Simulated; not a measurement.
# Ta: single-point calculation

System: Ta (slab, 5 atoms in the cell).
Method: DFT, PBEsol, all-electron LAPW, Dirac equation with spin-orbit coupling.

The run did not end well. It belongs to a series of runs on one base structure; here: spin-orbit coupling on, LAPW. Figures and captions count atoms from 1; the log counts them from 0 in places.

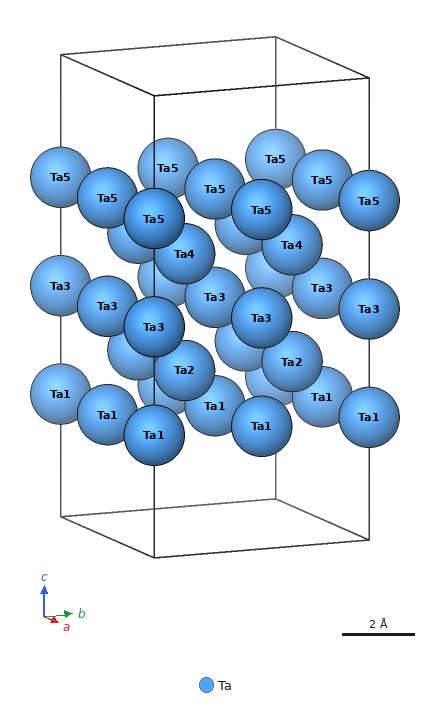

Fig. 1: The structure (spheres-only view of the 2 × 2 repeat of the cell, with the vacuum cut short, seen slightly off an axis; atoms are numbered from 1 in the order of the input). An atom can appear more than once, as a periodic image.

Input file:
```yaml
crystal:
  lattice:
    - [3.2812985075, 0.0, 0.0]
    - [0.0, 3.2812985075, 0.0]
    - [0.0, 0.0, 22.5626]
  atoms:
    - { symbol: Ta, position: [0.0, 0.0, 0.3629590335] }
    - { symbol: Ta, position: [0.5, 0.5, 0.4261914717] }
    - { symbol: Ta, position: [0.0, 0.0, 0.5000000219] }
    - { symbol: Ta, position: [0.5, 0.5, 0.5738085343] }
    - { symbol: Ta, position: [0.0, 0.0, 0.6370409386] }
kpoints:
  mp_grid: { grid: [12, 12, 1] }
scf:
  occupations: { method: fermi_dirac, width: 0.08 }
hamiltonian:
  xc: pbesol
  pseudopotentials: { kind: all_electron, lapw: { basis_error: 0.001 } }
output:
  forces: true
  stress: true
  eigenvalues: true
efield:
  axis: 3
  amplitude: 0
  dipole_correction: true
magnetization:
  noncollinear: true
  spin_orbit: true
```

Launched with:
```bash
dft run input.yaml --threads 2 --pin off --max-ram 4096MiB --backend cpu --events-out ev --progress --plain --runs-dir out
```

What the program printed:
```
LAPW: plane waves up to 8.847 Å⁻¹, error target 1.0e-3 eV per atom; Dirac's equation on spinors; Ta in spheres of 1.362 Å, 43 of its electrons in bands (how accurate: hamiltonian.pseudopotentials.lapw.basis_error, Limitations)
Engine: dft, aarch64-unknown-linux-gnu
Pseudopotentials: kind: all_electron
Pseudopotential: Ta, LAPW, valence charge 43, lapw/all_electron/dirac/gaussian/Ta, Dirac's equation, gaussian nucleus
Functional definition: PBEsol
  exchange = pbesol_x
  correlation = pbesol_c
non-collinear run that drives no moment, with spin-orbit: no starting moment large enough to seed its density (crystal.atoms[].spin), no starting occupations that ask for one, no magnetisation constraint and no magnetic field, so the semilocal B_xc is pinned to zero
Crystal: 5 atoms, lattice volume = 242.930 Å³
Basis set: ecut = 298.23709035741985 eV, 2891 PW (Γ), exchange–correlation at level 2
Bands: 258, of which v1, the nominal top of the filled ones, is band 215 counted from 1 (214 counted from 0)
Symmetry: 8 space group operations + 8 with time reversal
k-points: 28 of 144
Non-local potential: Ta, projectors of the file, none
Initial density: superposition of atomic densities (neutral atoms: chi_scale 0, normalization atom)
Initial wavefunctions: plane waves of lowest kinetic energy (no species holds an atomic orbital)
Functional: x = pbesol(κ = 0.804, μ = 0.12345679012345678), c = pbesol(β = 0.046)
iter 1 solved again at ethr=2.33e-2 eV; its pass at ethr=1.00e-1 eV (dr2=5.01e1 eV) is discarded
SCF iter   1: F=—  HF=-2125126.597163 eV  |F-HF|=—  |Δ(HF+E_count)|=         —  Δρ=4.00e-2  dr2=5.01e1  dr2_m=0.00e0 (ungated)  ethr=2.33e-2  |M|=0.00e0 ∫|m|=0.00e0 μB  β_m=1.00  p=0.000 e·Å  D=3.14e-13 V/Å  ΔV_dip=-0.00 eV  dr2_dipole=2.58e-11  V_vac-E_F(+/−)=7.72/7.72 eV  ⟨swp⟩=2.0  Hψ=42338  notcnv=0
efield: sawtooth ramp at fractional position 0.9500 (placed from the atoms, in the widest stretch of the axis that holds none; the zero of the levels goes with the place), width 0.1000; the density the first Hamiltonian is built on has a dipole p = 0.000 e·Å; the dipole correction subtracts the counter field D = 1.07e-12 V/Å, which shifts the + side's vacuum level by -0.00 eV against the − side's; the planar-averaged density in the ramp window peaks in size at 1.3e-6 e/Å³
preconditioner: auto → LDOS  [metal: Δε(μ)=0.060 eV  Ē_g=23.673 eV  σ=0.080 eV  W_gap=0.19  n_scr=70 (ndim 8)  ℏωp=26.6 eV  f_vac=0.596  D(μ)=2.48/eV (n_scr^D=8)  β→1.0]
spin=Noncollinear: LDOS preconditioning applied to the charge; magnetization (m_x, m_y, m_z) channels mix plain (no charge-response kernel on spin).
SCF iter   2: F=—  HF=-2125140.795675 eV  |F-HF|=—  |Δ(HF+E_count)|=    1.42e1  Δρ=9.69e-2  dr2=6.16e2  dr2_m=0.00e0 (ungated)  ethr=2.33e-2  |M|=0.00e0 ∫|m|=0.00e0 μB  β_m=0.43  p=-0.000 e·Å  D=-4.40e-7 V/Å  ΔV_dip=0.00 eV  dr2_dipole=2.68e-9  V_vac-E_F(+/−)=-1.34/-1.34 eV  ⟨swp⟩=3.1  Hψ=22228  notcnv=0  recentre
SCF iter   3: F=—  HF=-2125122.936452 eV  |F-HF|=—  |Δ(HF+E_count)|=    1.79e1  Δρ=2.47e-2  dr2=2.21e1  dr2_m=0.00e0 (ungated)  ethr=2.33e-2  |M|=0.00e0 ∫|m|=0.00e0 μB  β_m=0.81  p=0.000 e·Å  D=3.47e-7 V/Å  ΔV_dip=-0.00 eV  dr2_dipole=4.19e-12  V_vac-E_F(+/−)=6.38/6.38 eV  ⟨swp⟩=3.0  Hψ=21894  notcnv=0
iter 4 solved again at ethr=3.48e-4 eV; its pass at ethr=1.03e-2 eV (dr2=7.47e-1 eV) is discarded
SCF iter   4: F=—  HF=-2125121.470144 eV  |F-HF|=—  |Δ(HF+E_count)|=    1.47e0  Δρ=4.09e-3  dr2=7.47e-1  dr2_m=0.00e0 (ungated)  ethr=3.48e-4  |M|=0.00e0 ∫|m|=0.00e0 μB  β_m=0.62  p=-0.000 e·Å  D=-8.53e-7 V/Å  ΔV_dip=0.00 eV  dr2_dipole=8.96e-10  V_vac-E_F(+/−)=8.00/8.06 eV  ⟨swp⟩=2.0  Hψ=35108  notcnv=0
```

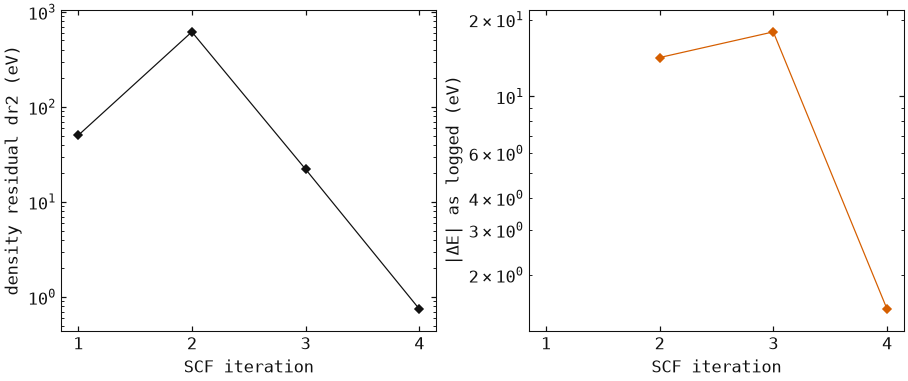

Fig. 2: Convergence of the self-consistent field: density residual dr2 and size of the energy change against the SCF iteration. The run ended after 4 iterations.

Outcome:

| quantity | value |
| --- | --- |
| outcome | stopped at the time limit |
| hardware | 2 threads of Arm Neoverse V1, 24 GiB of memory available, shared host |
| wall time | 15 min (CPU time 29 min) |
| peak memory | 3.2 GiB |

Diagnosis:

The run was cut off by its time limit, so the output is incomplete.
